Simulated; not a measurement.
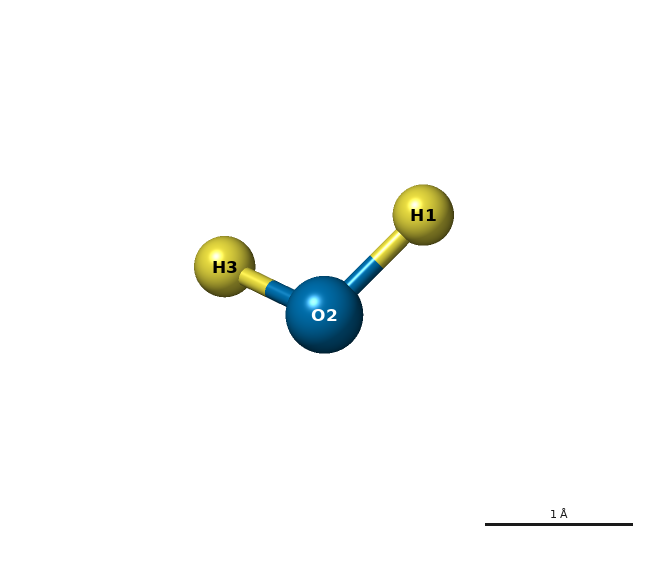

Orthographic view with a scale bar. The geometry was computed by an optimisation with PBE0-D4/def2-TZVP.

Give an XYZ file in the frame of the picture: x to the right, y up, z towards the viewer, origin at the mean of the atomic positions.

```xyz
3
H2O
H    0.68   0.34   0.20
O    0.00  -0.34   0.20
H   -0.68  -0.01  -0.40
```

The PBE0-D4/def2-TZVP relaxation behind this (3 atoms in its input) took 0.65 s of wall time on 4 threads of AMD EPYC 7R13. The host was shared, and the program was a development build.
